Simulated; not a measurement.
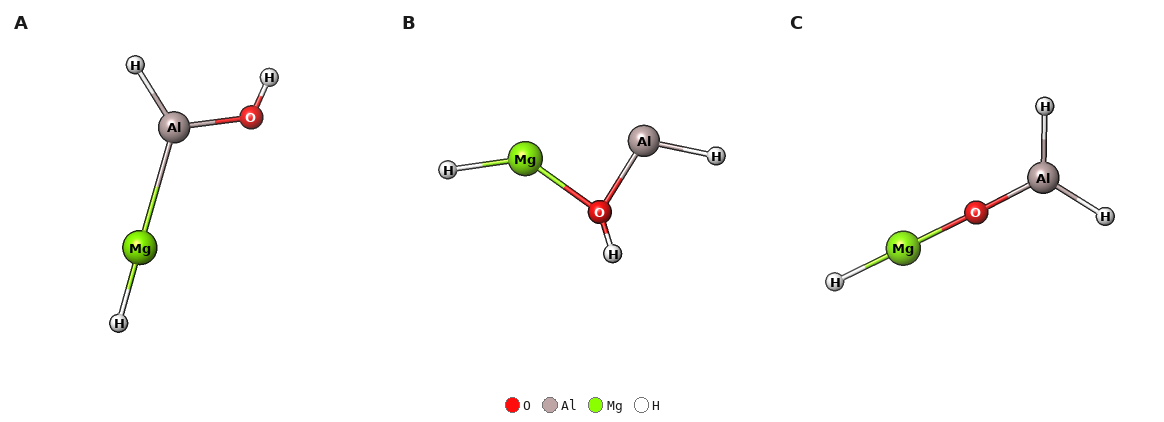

3 stationary structures of one formula. Geometries: PBE0-D4/def2-TZVP. Electronic energies: RHF-CCSD(T) (frozen core)/def2-TZVPP, without zero-point energy. No frequency run is at hand to confirm each as a minimum.

Question: Rank them by energy, lowest first.

Answer: C is lowest; B lies 110.2 kJ/mol above it (Cs), A lies 116.2 kJ/mol above it (Cs).

Cost: 3 timed runs behind this (CCSD(T)/def2-TZVPP; inputs of 6 atoms) took 9 to 20 s of wall time each, on 2 threads of Arm Neoverse V2. The hosts were shared, and the program was a development build.
